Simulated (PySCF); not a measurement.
## Run report: CH$_{3}$NSSi, geometry relaxation

CH$_{3}$NSSi, computed with RKS PBE0-D4/def2-TZVP, density fitting (PySCF 2.14.0).

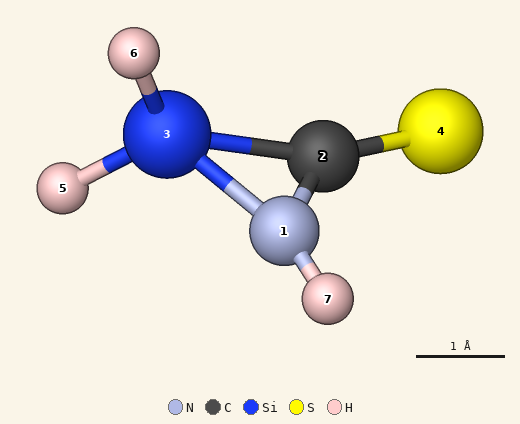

**Figure 1.** The structure as given in the input (ball-and-stick view, seen at a tilt; atoms are numbered from 1 in the order of the input).

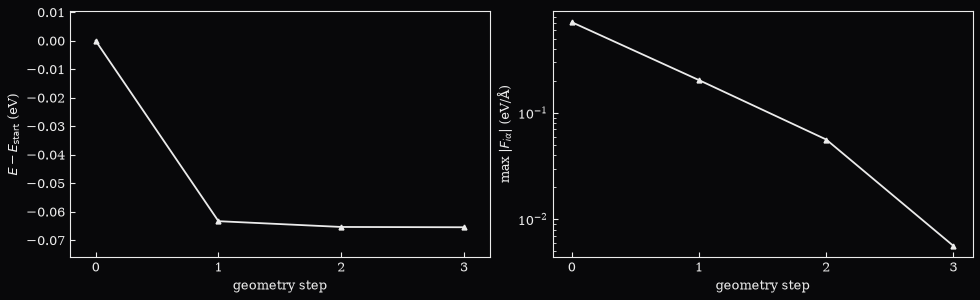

**Figure 2.** Progress of the relaxation, step by step (the first geometry is step 0 here and step 1 in the log).

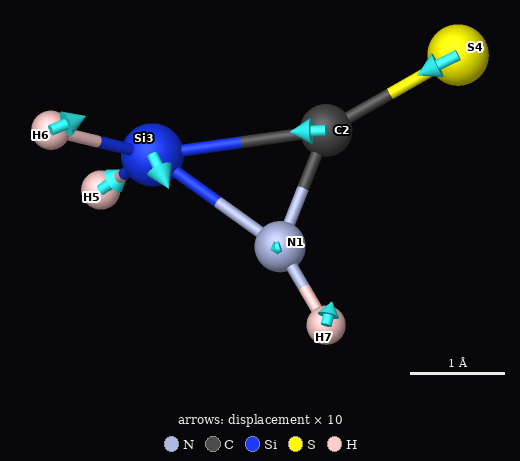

**Figure 3.** The starting structure with the displacements as teal arrows, magnified 10 times (ball-and-stick view, seen at a tilt). The two geometries are laid on each other by the best rigid fit. The energy falls by 0.065 eV in 3 geometry steps. The largest force component goes from 0.71 to 0.0056 eV/Å. The largest move after the best rigid fit is that of S4, 0.049 Å. Largest moves by element: S 0.049 Å, H 0.043 Å, Si 0.043 Å, C 0.040 Å, N 0.011 Å. Distances before and after: C2–Si3 1.904 → 1.850 Å, N1–Si3 1.775 → 1.730 Å, Si3–H5 1.502 → 1.480 Å, N1–H7 1.029 → 1.012 Å. (Atoms are counted from 1 in the order of the input.)

The input and output of the run follow.

### Input
```python
import json, numpy as np
from pyscf import gto, scf, dft, mp, cc
EV, BOHR = 27.211386245988, 0.529177210903
mol = gto.M(atom="""
N -0.514465 0.082527 -0.718010
C -0.507395 -0.871966 0.241282
Si 0.719487 0.566841 0.462323
S -1.271715 -2.262055 0.599584
H 2.139353 0.535487 -0.027270
H 0.415323 1.809687 1.249980
H -1.096931 0.146167 -1.563679
""", basis="def2-tzvp", charge=0, spin=0, max_memory=4335, verbose=0)
def mean_field(mol, dm=None):
    mf = dft.RKS(mol, xc="pbe0").density_fit()
    mf.conv_tol = 1e-9; mf.grids.level = 4
    mf.kernel(dm0=dm)
    if not mf.converged: mf = mf.newton().run(mf.mo_coeff, mf.mo_occ)
    assert mf.converged
    return mf
def d4(mol):
    from pyscf.dispersion.dftd4 import DFTD4Dispersion
    real = gto.M(atom=[(mol.atom_pure_symbol(i), mol.atom_coord(i)) for i in range(7)], unit='B', charge=mol.charge, spin=None, basis='def2-svp', verbose=0)
    r = DFTD4Dispersion(real, xc="pbe0", atm=True).get_dispersion(grad=True); return r["energy"], r["gradient"]
def energy_and_gradient(mol, dm=None):
    mf = mean_field(mol, dm); e, g = d4(mol)
    return mf, (mf.e_tot + e) * EV, (mf.nuc_grad_method().kernel()[:7] + g) * EV / BOHR
out = {}
# rational-function steps on a BFGS-updated Hessian; the first Hessian (eV/A^2) comes from GFN2-xTB
H = np.load("h0.npy"); x = mol.atom_coords(unit="A").ravel(); dm = old = None; trust = 0.2; steps = []
for it in range(90):
    mol.set_geom_(x.reshape(-1, 3), unit="A"); mf, e, g = energy_and_gradient(mol, dm); g = g.ravel(); dm = mf.make_rdm1()
    print(f"relax step {it + 1}: E = {e:.6f} eV, largest force component {abs(g).max():.4f} eV/A", flush=True); steps.append([e, x.reshape(-1, 3).tolist(), (-g).reshape(-1, 3).tolist()])
    if abs(g).max() < 0.008: out['converged'] = True; break
    if old is not None:
        s, z = x - old[0], g - old[1]
        if s @ z > 1e-8: H = H + np.outer(z, z) / (s @ z) - np.outer(H @ s, H @ s) / (s @ H @ s)
        trust = max(0.03, trust / 2) if e > old[2] + 1e-4 else min(0.35, trust * 1.3)
    w, V = np.linalg.eigh(H); w = np.maximum(abs(w), 0.08); f = V.T @ g; M = np.diag(np.append(w, 0.0)); M[-1, :-1] = M[:-1, -1] = f
    dx = V @ (-f / (w - np.linalg.eigvalsh(M)[0])); big = np.linalg.norm(dx.reshape(-1, 3), axis=1).max(); dx *= min(1, trust / big)
    old = (x, g, e); x = x + dx
out.update(energy=e, forces=steps[-1][2], positions=steps[-1][1], steps=steps)
out['s2'] = mf.spin_square()[0]; out['nelec'] = mol.nelec
print(f"Total energy {out['energy']:.6f} eV, <S^2> {out['s2']:.4f}")
json.dump(out, open("out.json", "w"), default=float)
```

Launched with:
```bash
OMP_NUM_THREADS=2 python run.py
```

### Output
```
relax step 1: E = -21279.200944 eV, largest force component 0.7128 eV/A
relax step 2: E = -21279.264233 eV, largest force component 0.2034 eV/A
relax step 3: E = -21279.266260 eV, largest force component 0.0562 eV/A
relax step 4: E = -21279.266364 eV, largest force component 0.0056 eV/A
Total energy -21279.266364 eV, <S^2> 0.0000
```

### Trajectory as extended XYZ (Å, eV, eV/Å), 4 frames, from step=1 to step=4
```
7
Properties=species:S:1:pos:R:3:forces:R:3 step=1 energy=-21279.20094
N    -0.5145    0.0825   -0.7180    0.1680  -0.1969   0.4166
C    -0.5074   -0.8720    0.2413    0.1663   0.4148  -0.1725
Si    0.7195    0.5668    0.4623   -0.7128  -0.3322  -0.6229
S    -1.2717   -2.2621    0.5996    0.2988   0.5921  -0.1938
H     2.1394    0.5355   -0.0273   -0.3554  -0.0313   0.1573
H     0.4153    1.8097    1.2500    0.0752  -0.3533  -0.1603
H    -1.0969    0.1462   -1.5637    0.3602  -0.0931   0.5755
7
Properties=species:S:1:pos:R:3:forces:R:3 step=2 energy=-21279.26423
N    -0.5052    0.0884   -0.7128    0.0817   0.0122   0.1048
C    -0.4850   -0.8498    0.2513    0.1321   0.1975  -0.0275
Si    0.7010    0.5737    0.4308   -0.1968  -0.2034  -0.0642
S    -1.2514   -2.2253    0.5894   -0.0270  -0.0512   0.0170
H     2.1048    0.5125   -0.0195    0.0823   0.0069  -0.0004
H     0.4036    1.7691    1.2429    0.0078   0.0634   0.0539
H    -1.0829    0.1380   -1.5390   -0.0798  -0.0253  -0.0838
7
Properties=species:S:1:pos:R:3:forces:R:3 step=3 energy=-21279.26626
N    -0.5048    0.0980   -0.7209   -0.0021   0.0189  -0.0251
C    -0.4848   -0.8423    0.2413   -0.0201  -0.0362   0.0141
Si    0.6963    0.5664    0.4316    0.0562   0.0548   0.0219
S    -1.2570   -2.2189    0.5716   -0.0030  -0.0075   0.0015
H     2.1123    0.5039    0.0016   -0.0253  -0.0061   0.0011
H     0.4119    1.7593    1.2623   -0.0040  -0.0220  -0.0132
H    -1.0861    0.1424   -1.5478   -0.0015  -0.0016  -0.0006
7
Properties=species:S:1:pos:R:3:forces:R:3 step=4 energy=-21279.26636
N    -0.5040    0.0975   -0.7207   -0.0040   0.0002  -0.0036
C    -0.4837   -0.8423    0.2426   -0.0005  -0.0025  -0.0002
Si    0.6978    0.5688    0.4311   -0.0037  -0.0008  -0.0034
S    -1.2543   -2.2194    0.5745    0.0003   0.0011  -0.0003
H     2.1112    0.5050   -0.0024    0.0025   0.0006   0.0007
H     0.4099    1.7605    1.2597    0.0010   0.0013   0.0009
H    -1.0861    0.1403   -1.5474    0.0047   0.0003   0.0056
```

### Results in brief

```json
{"quantity": "outcome", "value": "converged"}
{"quantity": "total energy", "value": "−21279.2664 eV"}
{"quantity": "largest force (length of the vector) at the end", "value": "0.007 eV/Å"}
{"quantity": "hardware", "value": "2 threads of Oxide Virtual Turin-like, 27 GiB of memory available, shared host"}
{"quantity": "wall time", "value": "80 s (CPU time 2.4 min)"}
{"quantity": "peak memory", "value": "1.4 GiB"}
```
